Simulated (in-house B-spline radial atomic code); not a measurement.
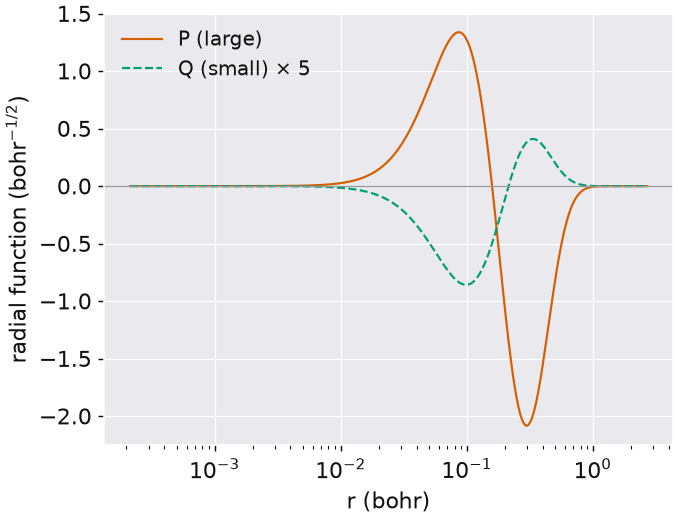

Np⁵³⁺ (Z = 93, 40 electrons) in the configuration [Kr] 4d3 6s1 (open shells shared over both j by 2j + 1). Theory: Dirac-Hartree-Fock, average of configuration, Fermi nucleus, basis-set limit (computed with an in-house B-spline radial code).

The plot shows the large and small radial components of one occupied spinor.

Question: Which spinor (n, l, j) is it?

Answer: It is 4d5/2. The spinor has κ = −3: the large component has l = 2 and 1 radial node (r = 0.159 bohr), the small one has l = 3. The small component carries 0.39 % of the norm; ⟨r⟩ = 0.305 bohr and the eigenvalue is −3157 eV. The nodes of P give n − l − 1 and its extent picks the shell; Q has as many nodes as P for κ < 0 and one more for κ > 0.

The calculation behind this took 0.93 s (wall time) on one thread (processor not recorded).
